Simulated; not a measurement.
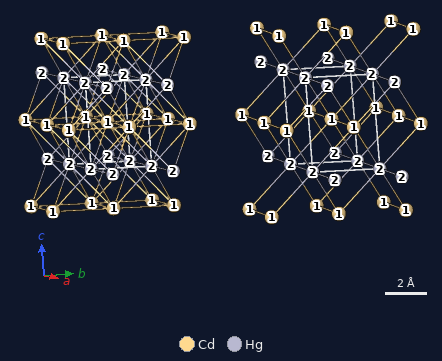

Two geometries of solid CdHg (a generated structure, set up in P2/m), drawn at one scale. One is the start of a relaxation, the other its converged end. A ball-and-stick model of the cell of the calculation, seen slightly off an axis.

Method: DFT LDA, scalar-relativistic, plane waves, PAW. (plane-wave cutoff 420 eV; k-point mesh 14 × 12 × 10; occupations gaussian; smearing width 0.1 eV; no spin polarisation; cell and atoms relaxed; force threshold 0.005 eV/Å; at most 80 steps)

Which geometry has the lower energy?

The left one is the relaxed one. After 10 accepted moves (12 points after the start) the energy has fallen by 121 meV per atom. All forces vanish by symmetry, so only the cell relaxes. The pressure goes from −6.50 to −0.02 GPa. The line search rejected the trial step at point 9 of the run. The SCF was repeated once at an unchanged geometry on a basis and grid sized afresh for the cell, which shifted the energy by 0.8 meV per atom at most. The atoms keep their places relative to the cell (all moves are under 0.005 Å). Cell: a 3.101 → 3.025 Å (−2.5 %), b 3.580 → 3.228 Å (−9.8 %), c 4.737 → 4.323 Å (−8.7 %), β 102.6° → 98.3°. Volume −18.6 %. Some distances before and after: Cd1–Cd1 3.580 → 3.228 Å, Cd1–Hg2 3.580 → 3.241 Å, Cd1–Hg2 (another image) 3.101 → 2.937 Å, Cd1–Cd1 (another image) 3.101 → 3.025 Å. Bond angles that change, for instance: Cd1–Cd1–Hg2 109.5° → 114.2°, Cd1–Hg2–Hg2 109.5° → 114.2°, Cd1–Cd1–Hg2 70.5° → 65.8°. The space group stays P2/m (No. 10). The run took roughly 8 core-minutes on a shared host.
